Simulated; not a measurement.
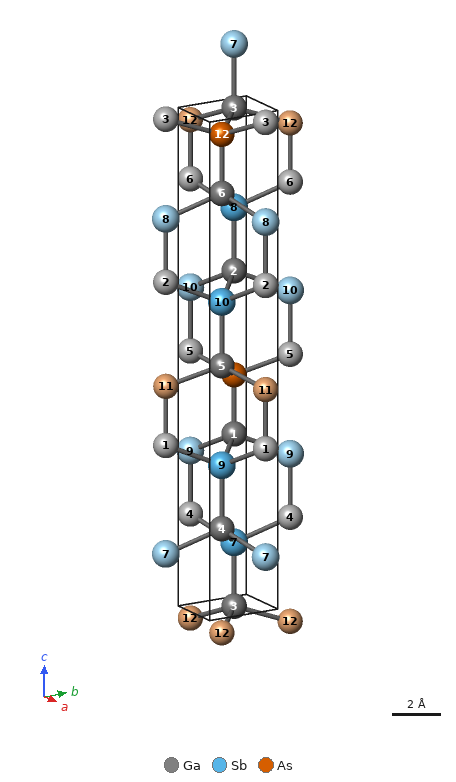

The structure as given in the input (ball-and-stick view of the cell of the calculation, seen slightly off an axis; neighbours outside the cell are drawn fainter; atoms are numbered from 1 in the order of the input). An atom can appear more than once, as a periodic image. Near neighbours in the periodic cell (some may lie outside the picture): Ga has 1 As at 2.50 Å and 3 Sb at 2.65 Å; Ga has 4 Sb at 2.65 to 2.69 Å; Ga has 3 As at 2.58 Å and 1 Sb at 2.70 Å; Sb has 4 Ga at 2.65 to 2.70 Å; As has 4 Ga at 2.50 to 2.58 Å.

Ga3Sb2As: single-point calculation

Ga3Sb2As (P6₃mc, 12 atoms in the cell), set up with DFT, LDA, plane waves, norm-conserving potentials, spin-orbit coupling.

The structure was made by a generator, so it may or may not be a known phase.

**Input file**
```yaml
crystal:
  lattice:
    - [4.2753646265, 0.0, 0.0]
    - [-2.1376823133, 3.702574377, 0.0]
    - [0.0, 0.0, 21.1352142]
  atoms:
    - { symbol: Ga, position: [0.3333333333, 0.6666666667, 0.339411] }
    - { symbol: Ga, position: [0.3333333333, 0.6666666667, 0.666932] }
    - { symbol: Ga, position: [0.3333333333, 0.6666666667, 0.993914] }
    - { symbol: Ga, position: [0.6666666667, 0.3333333333, 0.166932] }
    - { symbol: Ga, position: [0.6666666667, 0.3333333333, 0.493914] }
    - { symbol: Ga, position: [0.6666666667, 0.3333333333, 0.839411] }
    - { symbol: Sb, position: [0.3333333333, 0.6666666667, 0.12184] }
    - { symbol: Sb, position: [0.3333333333, 0.6666666667, 0.794008] }
    - { symbol: Sb, position: [0.6666666667, 0.3333333333, 0.294008] }
    - { symbol: Sb, position: [0.6666666667, 0.3333333333, 0.62184] }
    - { symbol: As, position: [0.3333333333, 0.6666666667, 0.457895] }
    - { symbol: As, position: [0.6666666667, 0.3333333333, 0.957895] }
basis:
  ecutwfc: 420
kpoints:
  mp_grid: { grid: [12, 12, 2] }
hamiltonian:
  xc: lda
  pseudopotentials: { kind: nc }
scf:
  occupations: { method: gaussian, width: 0.1 }
  max_iter: 75
output:
  forces: true
  eigenvalues: true
  stress: true
magnetization:
  spin_polarized: true
  spin_orbit: true
```

Run as:
```bash
dft run input.yaml --threads 4 --pin off --max-ram 8192MiB --backend cpu --events-out ev --progress --plain --runs-dir out
```

**The program's output**
```
Error: 2 input errors — fix all and re-run
  1. inconsistent input (magnetization.spin_orbit, magnetization.noncollinear): true requires noncollinear: true — spin–orbit coupling acts on 2-spinor wavefunctions; set both flags
  2. inconsistent input (magnetization.spin_orbit, hamiltonian.pseudopotentials.kind): true requires a fully-relativistic hamiltonian.pseudopotentials.kind (nc_fr or paw_fr), or kind: all_electron without datasets and paw, which then solves Dirac's equation on LAPW. paw_fr resolves this project's PAW files (source: dft) by j as it reads them
```

**What the run reported**

| quantity | value |
| --- | --- |
| outcome | refused by the program |
| space group (tolerance 0.01 Å) | P6₃mc (186) |
| hardware | 4 threads of AMD EPYC (Zen 3), 32 GiB of memory available, shared host |

A setting was made wrong on purpose: spin-orbit coupling on scalar files (`magnetization` and `hamiltonian.pseudopotentials`). The program refused the input: “2 input errors — fix all and re-run 1. inconsistent input (magnetization.spin_orbit, magnetization.noncollinear): true requires noncollinear: true — spin–orbit coupling acts on 2-spinor wavefunctions; set both flags 2 …”

Cost: the run behind this (12 atoms in its input) lasted 0.07 s of wall time on 4 threads of AMD EPYC 7R43 (Zen 3). The machine was shared, and the program was a development build.
